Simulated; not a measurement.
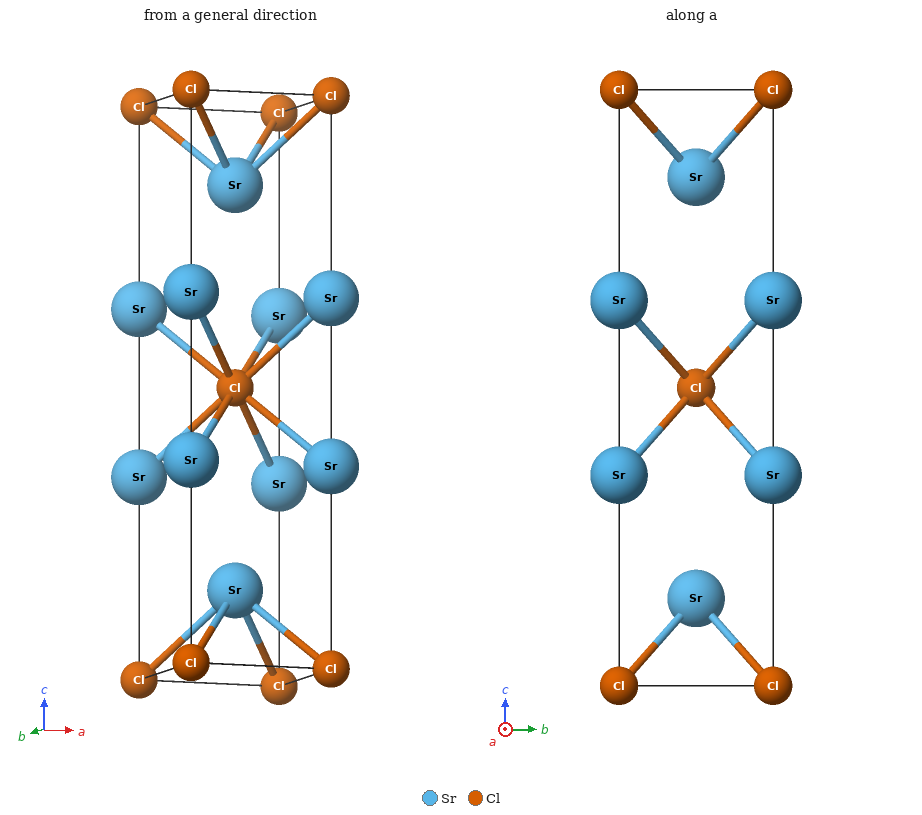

A ball-and-stick picture of a crystal structure, seen from a general direction and along the a axis. The conventional unit cell is drawn as a box.

Unit-cell dimensions: a = 3.89 Å, b = 3.89 Å, c = 15.06 Å, α = 90.00°, β = 90.00°, γ = 90.00°.

The bonds drawn are Cl–Sr up to 3.86 Å (cut-off distances).

Question: What is the chemical formula?

Answer: Sr2Cl. The cell holds 4 Sr, 2 Cl, counting shared atoms by their share.

Question: Which atoms are bonded to Cl?

Answer: Eight Sr in a distorted cubic arrangement at about 3.5 Å.

Question: What is Sr bonded to?

Answer: Four Cl at about 3.5 Å.

Question: Describe the connectivity.

Answer: The contacts within bonding distance build Sr2Cl layers parallel to (001).

The model was built from a textbook structure type filled with these elements (whether it is the usual form wasn't checked). The final geometry of a relaxation with DFT PBE, scalar-relativistic, plane waves, PAW is shown.

Timing: the PBE cell relaxation behind this (3 atoms in its input) needed 5.5 min of wall time on one thread of Arm Neoverse V1, with a peak memory of 0.83 GiB. The host was shared, and the program was a development build.
